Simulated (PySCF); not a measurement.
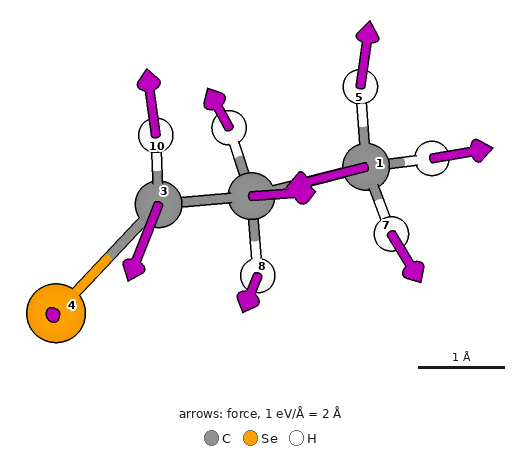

Starting geometry of C₃H₆Se with the computed forces as purple arrows. Style: ball-and-stick. Shown from a free direction.

The start comes from GFN2-xTB.

The calculation used PBE0-D3(BJ)/def2-SVP geometry optimisation, gas phase (PySCF). 

**What follows when this structure is relaxed?**

It isn't relaxed: the largest force vector, on a C atom, is 0.61 eV/Å. The final displacements have little in common with the starting forces (cosine between the two patterns 0.15). The energy falls by 0.028 eV in 4 geometry steps. An H atom moves most after the best rigid fit: 0.15 Å. Largest moves by element: H 0.15 Å, Se 0.14 Å, C 0.03 Å. Near-neighbour distances that change, for instance: C–H 1.087 → 1.100 Å, C–C 1.482 → 1.488 Å. The run took 17 s on 1 thread of Arm Neoverse V2, with other jobs on the host.
